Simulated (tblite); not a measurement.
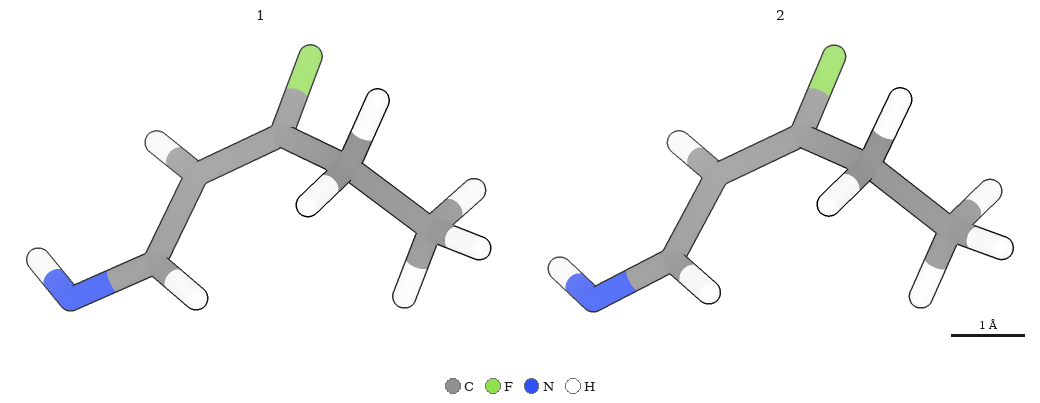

Two geometries of C5H8FN, drawn at one scale. One is the start of a relaxation, the other its converged end. The picture is a stick view, seen at a tilt.

The calculation used GFN2-xTB geometry optimisation, gas phase (tblite). 

### Which geometry has the lower energy?

Structure 2 is the relaxed one. After 53 geometry steps the energy has fallen by 2.76 kcal/mol. An H atom moves most after the best rigid fit: 0.15 Å. Largest moves by element: H 0.15 Å, F 0.08 Å, C 0.06 Å, N 0.05 Å. Among the contacts that change: C–N 1.293 → 1.261 Å, C–C 1.482 → 1.451 Å, C–C 1.520 → 1.491 Å, C–C 1.508 → 1.532 Å. Among the angles between lasting bonds that change: C–N–H 111.0° → 114.6°, C–C–F 115.8° → 112.5°, C–C–N 124.0° → 126.9°.
